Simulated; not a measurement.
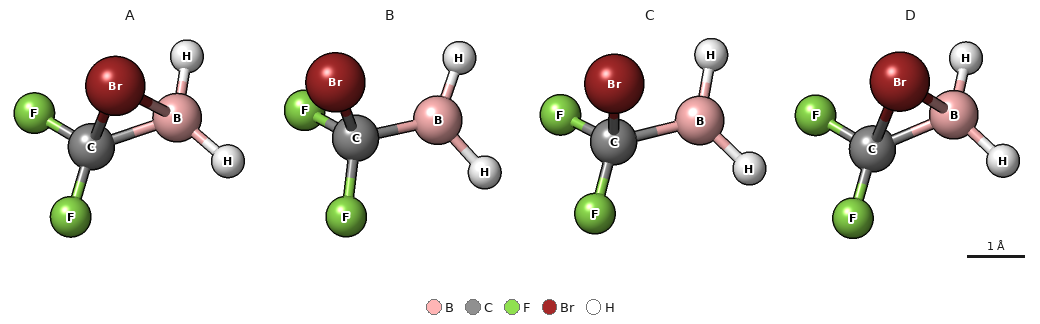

4 geometries from one relaxation of CH$_{2}$BBrF$_{2}$ (coarse preliminary run), in shuffled order. A ball-and-stick model, seen at a tilt.

The start comes from a force field.

Level of theory: RKS PBE-D4/def2-SVP. Settings: force threshold 0.03 eV/Å; at most 200 steps.

**Put them in the order of the run, from the start to the converged end.**

B, C, A, D. They are steps 0, 3, 5, 10, at +0.842 eV, +0.399 eV, +0.086 eV relative to the last. The Br atom moves most after the best rigid fit: 0.78 Å. By element the largest moves are Br 0.78 Å, H 0.64 Å, C 0.44 Å, F 0.40 Å, B 0.32 Å. Some distances before and after: B–Br 2.894 → 2.145 Å, Br–C 1.949 → 2.372 Å, C–F 1.415 → 1.305 Å, B–H 1.181 → 1.212 Å. Bond angles that change, for instance: B–C–Br 110.3° → 62.1°, B–C–F 106.3° → 125.2°, B–C–F 111.3° → 125.1°. After 10 geometry steps the energy has fallen by 0.842 eV. Largest force component: 2 eV/Å at the start, 0.022 eV/Å at the end. The run took 23 s on 4 threads of Intel Xeon @ 2.50GHz (shared host).
